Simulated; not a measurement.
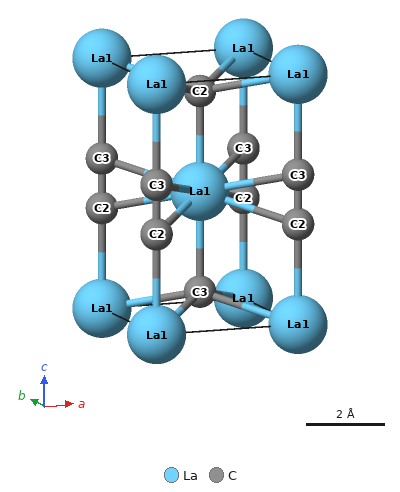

*The structure as given in the input (ball-and-stick view of the cell 2 times as large as that of the calculation, set on its symmetry axes, seen slightly off an axis; atoms are numbered from 1 in the order of the input).*

Near neighbours in the crystal (not all of them lie inside the picture): La has 10 C at 2.62 to 2.83 Å; C has 1 C at 1.29 Å and 5 La at 2.62 to 2.83 Å.

# Single-point calculation of LaC$_{2}$

The run: single-point calculation of LaC$_{2}$ (I4/mmm, 3 atoms in the cell). Method and program: DFT, PBEsol, paw_fr, spin-orbit coupling.

The structure was built on a prototype by a generator; it need not be a known phase. Figures and captions count atoms from 1; the log counts them from 0 in places.

**The program's output**
```
Engine: dft, aarch64-unknown-linux-gnu
Pseudopotentials: kind: paw_fr
Pseudopotential: La, paw_fr, valence charge 11, recommended cutoff 420 eV (normal), La.paw#standard-fr
Pseudopotential: C, paw_fr, valence charge 4, recommended cutoff 420 eV (normal), C.paw#standard-fr
Functional definition: PBEsol
  exchange = pbesol_x
  correlation = pbesol_c
non-collinear run that drives no moment, with spin-orbit: no starting moment large enough to seed its density (crystal.atoms[].spin), no starting occupations that ask for one, no magnetisation constraint and no magnetic field, so the semilocal B_xc is pinned to zero
Crystal: 3 atoms, lattice volume = 49.424 Å³
Basis set: ecut = 420 eV, 967 PW (Γ), exchange–correlation on 60×60×60 points (8 copies of the dense FFT grid, shifted against one another)
Bands: 28, of which v1, the nominal top of the filled ones, is band 19 counted from 1 (18 counted from 0)
Symmetry: 16 space group operations + 16 with time reversal
Magnetic group: BNS 139.532 (UNI 1192), of the structure as read, at distance tolerance 3.7e-5 Å
k-points: 349 of 4096
Projection manifold: j_resolved (fully-relativistic pseudo-atomic orbitals)
Non-local potential: La, projectors of the file, l = 0: 3, l = 1: 4, l = 2: 4, l = 3: 6
Non-local potential: C, projectors of the file, l = 0: 2, l = 1: 4, l = 2: 2
PAW form: soft (Blöchl's): semilocal exchange-correlation on the pseudo side does not see the compensation charge
PAW frozen core: La, regenerated for the run's functional, and the local potential with it (the file was generated under x = pbe(κ = 0.804, μ = 0.2195149727645171), c = pbe(β = 0.06672455060314922))
PAW frozen core: C, regenerated for the run's functional, and the local potential with it (the file was generated under x = pbe(κ = 0.804, μ = 0.2195149727645171), c = pbe(β = 0.06672455060314922))
PAW one-centre angular grid: La, 590 points (default); XC on 64 Gauss nodes
PAW one-centre angular grid: C, 110 points (default); XC on 64 Gauss nodes
Initial density: superposition of atomic densities (chi_scale 0.1, normalization cell, long waves kept (reshape's long-wave potential 0.00 eV rms))
Initial wavefunctions: pseudopotential atomic-orbital guess
Functional: x = pbesol(κ = 0.804, μ = 0.12345679012345678), c = pbesol(β = 0.046)
SCF iter   1: F=—  HF=-6660.913159 eV  |F-HF|=—  |Δ(HF+E_count)|=         —  Δρ=7.03e-2  dr2=2.34e0  dr2_m=0.00e0 (ungated)  ethr=3.10e-3  |M|=0.00e0 ∫|m|=0.00e0 μB  |m|>n=0.0e0 m-floor=0.0e0 τ_xc=0.0e0  β_m=0.30  ⟨swp⟩=4.3  Hψ=26364  notcnv=0
preconditioner: auto → Kerker (q_TF=auto, 2.326 Å⁻¹)  [metal: Δε(μ)=0.018 eV  Ē_g=11.852 eV  σ=0.100 eV  W_gap=0.10  n_scr=14 (ndim 8)  ℏωp=21.8 eV  f_vac=0.000  D(μ)=0.85/eV (n_scr^D=0)]
spin=Noncollinear: Kerker preconditioning applied to the charge; magnetization (m_x, m_y, m_z) channels mix plain (no charge-response kernel on spin).
SCF iter   2: F=—  HF=-6660.567937 eV  |F-HF|=—  |Δ(HF+E_count)|=   3.45e-1  Δρ=4.91e-2  dr2=1.07e0  dr2_m=0.00e0 (ungated)  ethr=3.10e-3  |M|=0.00e0 ∫|m|=0.00e0 μB  |m|>n=0.0e0 m-floor=0.0e0 τ_xc=0.0e0  β_m=0.61  ⟨swp⟩=2.7  Hψ=8672  notcnv=0  defer=1300
SCF iter   3: F=—  HF=-6660.254481 eV  |F-HF|=—  |Δ(HF+E_count)|=   3.13e-1  Δρ=7.70e-3  dr2=2.77e-2  dr2_m=0.00e0 (ungated)  ethr=3.10e-3  |M|=0.00e0 ∫|m|=0.00e0 μB  |m|>n=0.0e0 m-floor=0.0e0 τ_xc=0.0e0  β_m=0.81  ⟨swp⟩=2.9  Hψ=7618  notcnv=0  defer=1300
SCF iter   4: F=—  HF=-6660.250479 eV  |F-HF|=—  |Δ(HF+E_count)|=   4.00e-3  Δρ=1.63e-3  dr2=1.76e-3  dr2_m=0.00e0 (ungated)  ethr=1.46e-4  |M|=0.00e0 ∫|m|=0.00e0 μB  |m|>n=0.0e0 m-floor=0.0e0 τ_xc=0.0e0  β_m=0.90  ⟨swp⟩=3.5  Hψ=10376  notcnv=0  defer=1350
SCF iter   5: F=—  HF=-6660.250612 eV  |F-HF|=—  |Δ(HF+E_count)|=   1.33e-4  Δρ=4.61e-4  dr2=9.21e-5  dr2_m=0.00e0 (ungated)  ethr=9.24e-6  |M|=0.00e0 ∫|m|=0.00e0 μB  |m|>n=0.0e0 m-floor=0.0e0 τ_xc=0.0e0  β_m=0.95  ⟨swp⟩=2.0  Hψ=6552  notcnv=0  defer=1350
SCF iter   6: F=—  HF=-6660.250632 eV  |F-HF|=—  |Δ(HF+E_count)|=   2.07e-5  Δρ=8.88e-5  dr2=3.39e-6  dr2_m=0.00e0 (ungated)  ethr=4.85e-7  |M|=0.00e0 ∫|m|=0.00e0 μB  |m|>n=0.0e0 m-floor=0.0e0 τ_xc=0.0e0  β_m=0.98  ⟨swp⟩=2.9  Hψ=7863  notcnv=0  defer=1350
SCF iter   7: F=-6660.250634 eV  HF=-6660.250634 eV  |F-HF|=3.73e-8  |Δ(HF+E_count)|=   1.80e-6  Δρ=1.47e-5  dr2=8.61e-8  dr2_m=0.00e0 (ungated)  ethr=5.26e-10  |M|=0.00e0 ∫|m|=0.00e0 μB  |m|>n=0.0e0 m-floor=0.0e0 τ_xc=0.0e0  ⟨swp⟩=10.9  Hψ=30185  notcnv=0
SCF 1 converged in 7 iterations: F = -6660.250634 eV  dr2 = 8.61e-8
  greatest PAW one-centre occupation: 0.972 electrons in one spin orbital (limit 2), on the La atom at site 0 (counted from 0), in its partial waves of l = 0
```

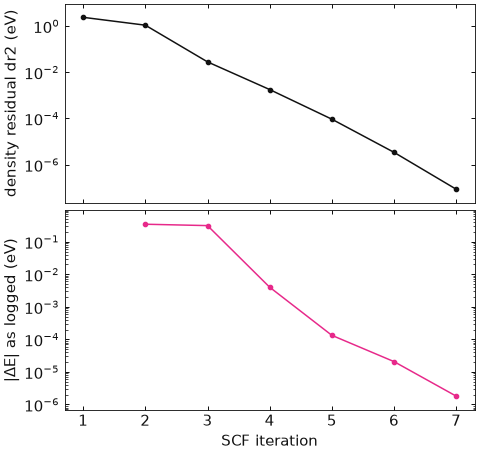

*Convergence of the self-consistent field: density residual dr2 and size of the energy change against the SCF iteration.*

The residual falls at every step.

```
SCF converged after 7 iterations
Magnetization: |M| = 0.0000 μB,  M = (+0.0000, +0.0000, +0.0000) μB
Absolute magnetization: 0.0000 μB (∫|m|)
  site 0: m = (+0.0000, +0.0000, +0.0000) μB, |m| = 0.0000 μB  (R = 1.08 Å)
  site 1: m = (+0.0000, +0.0000, +0.0000) μB, |m| = 0.0000 μB  (R = 0.53 Å)
  site 2: m = (+0.0000, +0.0000, +0.0000) μB, |m| = 0.0000 μB  (R = 0.53 Å)
Free energy (F): -6660.250634 eV
Harris-Foulkes:  -6660.250634 eV  (|F-HF|=3.73e-8)
Internal energy: -6660.246030 eV  (E = F + TS)
E sigma→0 (E₀):  -6660.248332 eV
Entropy (-TS):   -0.004604 eV (-1.535 meV/atom)
Fermi energy:    10.613137 eV
--- Per-component energies (eV) ---
  E_band       = -22.661401
  E_kinetic    = 365.753644
  E_local      = -496.529426  (includes V_loc(G=0)·N_el)
  E_nonlocal   = 153.263924
  E_hartree    = 148.794867
  E_xc         = -232.587843
  E_vxc        = -264.252606  (∫ρ·V_xc dr)
  E_paw        = -5524.065140  (= ΣΔE_a)
  E_vpaw       = -78.486211  (= ΣTr[D̂ρ^β])
  E_aug_tail   = 0.000013  (compensation charges beyond the density's cutoff)
  E_ewald      = -1075.088687
  E_core_change = 0.212618  (= ΣΔE_core)
  E_smearing   = -0.004604  (= −TS)
  E_closure    = -0.000000  (closes the sum)
  Σ components = -6660.250634   (vs F -6660.250634, Δ=0.00e0)
--- Forces (eV/Å), atoms counted from 1 ---
  atom   1  La    -0.00000000     0.00000000     0.00000000
  atom   2  C     -0.00000000     0.00000000    -0.00888000
  atom   3  C      0.00000000     0.00000000     0.00888000
  max |Σ_I F_I| component: 1.39e-17 eV/Å
--- Stress (GPa, compression-positive) ---
       -0.005863       0.000000       0.000000
        0.000000      -0.005863       0.000000
        0.000000      -0.000000      -0.021742
  P = ⅓ Tr σ = -0.0112 GPa (-0.112 kbar)
--- Band table (eV; the first three rows and the last of 349) ---
  k-point 0: bands = ["-21.6421", "-21.6421", "-6.8668", "-6.8668", "-4.4298", "-4.4298", "-4.3443", "-4.3443", "-4.0864", "-4.0864", "5.7417", "5.7417", "5.7917", "5.7917", "7.4467", "7.4467", "7.5259", "7.5259", "10.4899", "10.4899", "10.5244", "10.5244", "11.1690", "11.1690", "12.6455", "12.6455", "13.3156", "13.3156"]
  k-point 1: bands = ["-21.6366", "-21.6366", "-6.8997", "-6.8997", "-4.6886", "-4.6886", "-4.3785", "-4.3785", "-3.7635", "-3.7635", "5.7042", "5.7042", "5.8051", "5.8051", "7.2422", "7.2422", "7.4710", "7.4710", "10.3550", "10.3550", "10.6807", "10.6807", "11.3263", "11.3263", "12.7262", "12.7262", "13.3150", "13.3150"]
  k-point 2: bands = ["-21.6211", "-21.6211", "-6.9864", "-6.9864", "-4.9942", "-4.9942", "-4.4263", "-4.4263", "-3.3542", "-3.3542", "5.6191", "5.6191", "5.8138", "5.8138", "6.7925", "6.7925", "7.4270", "7.4270", "9.9917", "9.9917", "11.1486", "11.1486", "11.7433", "11.7433", "12.8916", "12.8916", "13.2524", "13.2524"]
  k-point 348: bands = ["-21.5705", "-21.5705", "-7.1696", "-7.1696", "-5.0255", "-5.0255", "-4.6333", "-4.6333", "-4.0038", "-4.0038", "5.3049", "5.3049", "7.2498", "7.2498", "7.3969", "7.3969", "8.0088", "8.0088", "9.8789", "9.8789", "12.9917", "12.9917", "13.0114", "13.0114", "13.2112", "13.2112", "13.2416", "13.2416"]
```

This output came from the following input.

**The input**
```yaml
crystal:
  lattice:
    - [-1.945273081, 1.945273081, 3.2652851804]
    - [1.945273081, -1.945273081, 3.2652851804]
    - [1.945273081, 1.945273081, -3.2652851804]
  atoms:
    - { symbol: La, position: [0.0, 0.0, 0.0] }
    - { symbol: C, position: [0.400921246, 0.400921246, 0.0] }
    - { symbol: C, position: [0.599078754, 0.599078754, 0.0] }
basis:
  ecutwfc: 420
kpoints:
  mp_grid: { grid: [16, 16, 16] }
hamiltonian:
  xc: pbesol
  pseudopotentials: { kind: paw_fr }
scf:
  occupations: { method: gaussian, width: 0.1 }
output:
  forces: true
  eigenvalues: true
  stress: true
magnetization:
  noncollinear: true
  spin_orbit: true
```

Launched with:
```bash
dft run input.yaml --threads 4 --pin off --max-ram 10240MiB --backend cpu --events-out ev --progress --plain --runs-dir out
```

**Key numbers**

| quantity | value |
| --- | --- |
| outcome | converged |
| space group (tolerance 0.01 Å) | I4/mmm (139) |
| electrons treated | 19 |
| free energy | −6660.2506 eV |
| Fermi energy | 10.613 eV |
| gap on the k-point mesh | none (metallic) |
| net moment of the cell | 0.00 μB |
| integrated absolute moment | 0.00 μB |
| pressure | −0.01 GPa |
| largest force (length of the vector) | 0.009 eV/Å |
| hardware | 4 threads of Arm Neoverse V1, 24 GiB of memory available, shared host |
| wall time | 23 s (CPU time 91 s) |
| peak memory | 1.1 GiB |

**Notes**

Settings chosen away from the usual ones: hamiltonian.pseudopotentials set to {"kind": "paw_fr"}; magnetization set to {"noncollinear": true, "spin_orbit": true}.
